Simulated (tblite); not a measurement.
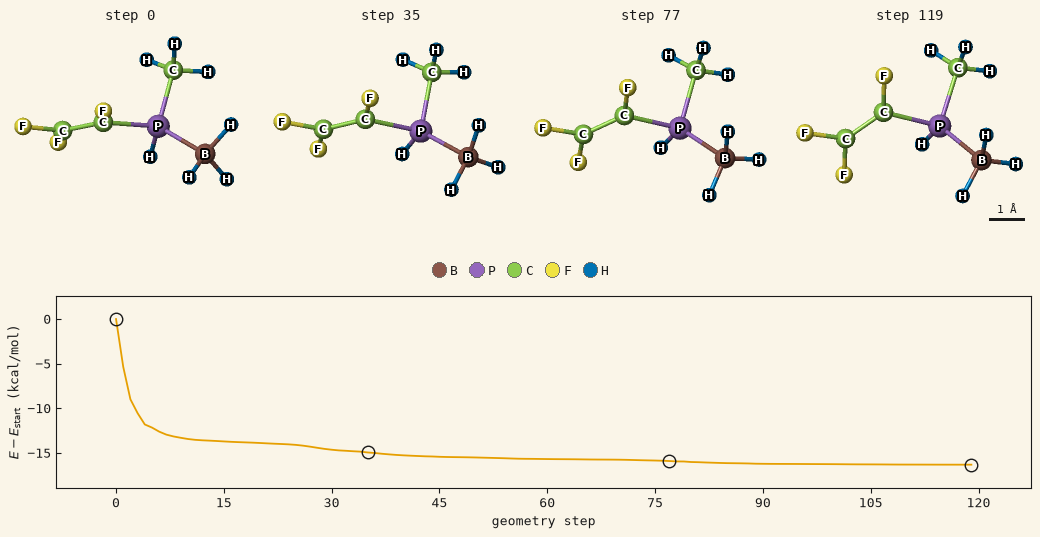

Frames of a relaxation of C3H7BF3P, marked on the history of the run. A ball-and-stick model, seen from a free direction.

Theory: GFN2-xTB geometry optimisation, gas phase in tblite 0.8.0. 

**What happens along the run?**

After 119 geometry steps the energy has fallen by 16.3 kcal/mol. The largest moves after the best rigid fit, 1.22 Å, are those of F atoms. Largest moves by element: F 1.22 Å, H 0.92 Å, C 0.37 Å, B 0.21 Å, P 0.13 Å. Among the contacts that change: C–F 1.368 → 1.321 Å, B–P 1.864 → 1.909 Å, C–P 1.794 → 1.829 Å, H–P 1.423 → 1.393 Å. Bond angles that change, for instance: B–P–H 106.3° → 122.3°, C–C–F 117.3° → 127.8°, C–P–C 109.6° → 100.3°. Groups turn about C–P by about 50°, B–P by about 40°. From step 0 to 35: an H atom moves most (0.50 Å), energy −14.9 kcal/mol. From step 35 to 77: an F atom moves most (0.46 Å), energy −0.96 kcal/mol. From step 77 to 119: an F atom moves most (0.50 Å), energy −0.41 kcal/mol.

Run time: the GFN2-xTB geometry optimisation behind this (15 atoms in its input) took 0.76 s of wall time on one thread of Arm Neoverse V1, with a peak memory of 0.18 GiB. The host was shared with other jobs.
